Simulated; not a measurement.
# MgTiS3 (model cell, started as cubic perovskite with Ti in the octahedra), mode at Γ of 121.8i cm⁻¹, pattern of space group no. 38: energy from the parent against largest atomic shift, fitted and tested on a withheld row

System: MgTiS3 (model cell, started as cubic perovskite with Ti in the octahedra), mode at Γ of 121.8i cm⁻¹, pattern of space group no. 38, 2 Mg, 2 Ti and 6 S in the cell. Cell as run: a = 6.520, b = 6.520, c = 4.598 Å, angles 90.0, 90.0, 90.0°, 10 atoms. From the study “MgTiS3 in P4/mbm, a phase reached by a soft mode: following an unstable mode”.

Method: DFT PBE, scalar-relativistic, plane waves, PAW; PAW set soft_1. Settings shared by all rows: cutoff 420 eV, Methfessel-Paxton occupations, smearing width 0.2 eV. Each path keeps the symmetry of its pattern, so a lower phase may lie along a pattern not tried. The starting cell was built on a prototype and not taken from a measurement, so the phase need not exist.

Results; the value marked ? is withheld:

```csv
largest atomic shift (Å),energy from the parent (meV/atom)
0,0.00
0.04,?
0.08,-1.03
0.14,-3.14
0.22,-7.56
0.32,-14.71
0.45,-23.51
0.6,-23.78
```

**Question.** Choose a law, fit it, and give the withheld energy from the parent (largest atomic shift = 0.04 Å).

**Law.** Measured from the parent, where it is zero, the energy is expanded in even powers of the amplitude, as for a mode whose two signs are alike. In symbols, E = c2 u² + c4 u⁴ + c6 u⁶, with energy from the parent in meV/atom.

**Fit.** Least squares on 6 rows gives c2 = -167.215, c4 = 214.912 and c6 = 183.607.

```
largest atomic shift (Å)  computed      fit  computed − fit
                    0.08     -1.03   -1.061           0.031
                    0.14     -3.14   -3.193           0.053
                    0.22     -7.56   -7.569           0.009
                    0.32    -14.71  -14.672          -0.038
                    0.45    -23.51  -23.524           0.014
                     0.6    -23.78  -23.778          -0.002
```

The quadratic term is negative, so the parent is unstable along this mode; the fit's minimum lies at u = 0.534 Å, 25.9 meV/atom down.

**Prediction.** At largest atomic shift = 0.04 Å the law predicts -0.267 meV/atom. The computed value is -0.26 meV/atom, within one unit of its last digit of the prediction. The row lies between zero, where the law vanishes, and the first fitted row, so this is an interpolation. The miss is of the size of the rounding of the printed values.

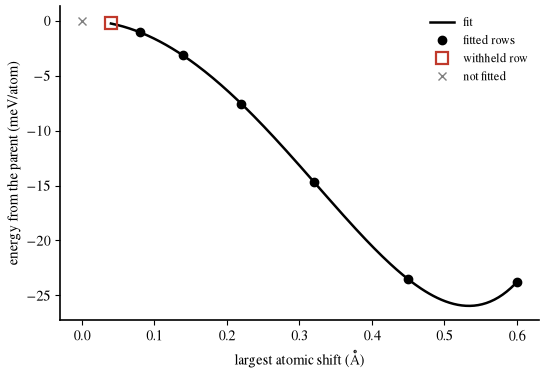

The rows, the fitted law and the withheld row.

Measured cost of this study's runs, whether or not they are used above (PBE, MgTiS3, cutoff 420 eV), all on 4 threads of Arm Neoverse V1, shared host:

| run | atoms | k-mesh | q-mesh | runs | wall time |
| --- | --- | --- | --- | --- | --- |
| SCF | 5 | 4×4×4 | – | 1 | 0.86 s |
| cell relaxation | 5 | 8×8×8 | – | 2 | 5.1 to 8.3 s each |
| SCF | 5 | 8×8×8 | – | 1 | 2.4 s |
| DFPT phonons | 5 | 8×8×8 | – | 1 | 46 s |
| DFPT phonons | 5 | 8×8×8 | 4×4×4 | 1 | 16 min |
| SCF | 10 | 8×6×6 | – | 8 | 9.4 to 10 s each |
| cell relaxation | 10 | 8×6×6 | – | 1 | 75 s |
| cell relaxation | 10 | 6×6×8 | – | 2 | 22 s to 13 min each |
| DFPT phonons | 10 | 6×6×8 | – | 1 | 4.5 min |
| SCF | 20 | 6×6×6 | – | 8 | 27 to 29 s each |
| cell relaxation | 20 | 6×6×6 | – | 1 | 3.3 min |
| SCF | 10 | 6×6×8 | – | 17 | 9.6 to 35 s each |
| cell relaxation | 10 | 6×4×4 | – | 1 | 48 s |
| DFPT phonons | 10 | 6×4×4 | – | 1 | 7.3 min |

[Logs are printed without paths, hosts, clocks, repeated set-up lines and the standing remarks that a program may print on its own settings, such as how far it seeks lower states.]

[Hosts, paths, dates, database ids (printed as entryN), source tags and the programs' standing remarks are cut or masked in the printed files.]
